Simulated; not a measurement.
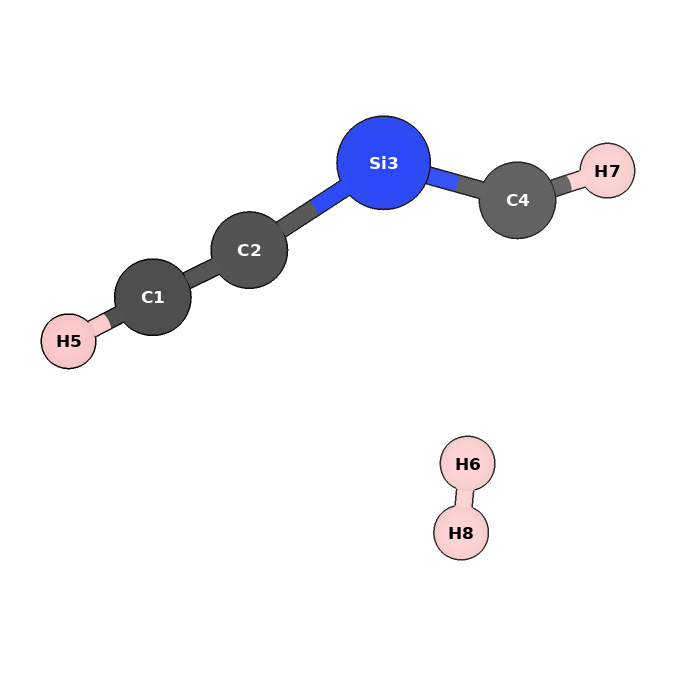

Atoms carry their numbers in the input. The geometry was computed by an optimisation with PBE0-D4/def2-TZVP. No frequency run is at hand to confirm it as a minimum.

What are the angles C2–C1–H5, C1–C2–Si3, C2–Si3–C4, Si3–C4–H7?

```tsv
angle	degrees
C2–C1–H5	178.4
C1–C2–Si3	172.9
C2–Si3–C4	133.6
Si3–C4–H7	148.3
```

Run time: the PBE0-D4/def2-TZVP run behind this (8 atoms in its input) took 42 s (wall time) on 2 threads of Arm Neoverse V2. The host was shared, so the time is rough. The program was a development build.
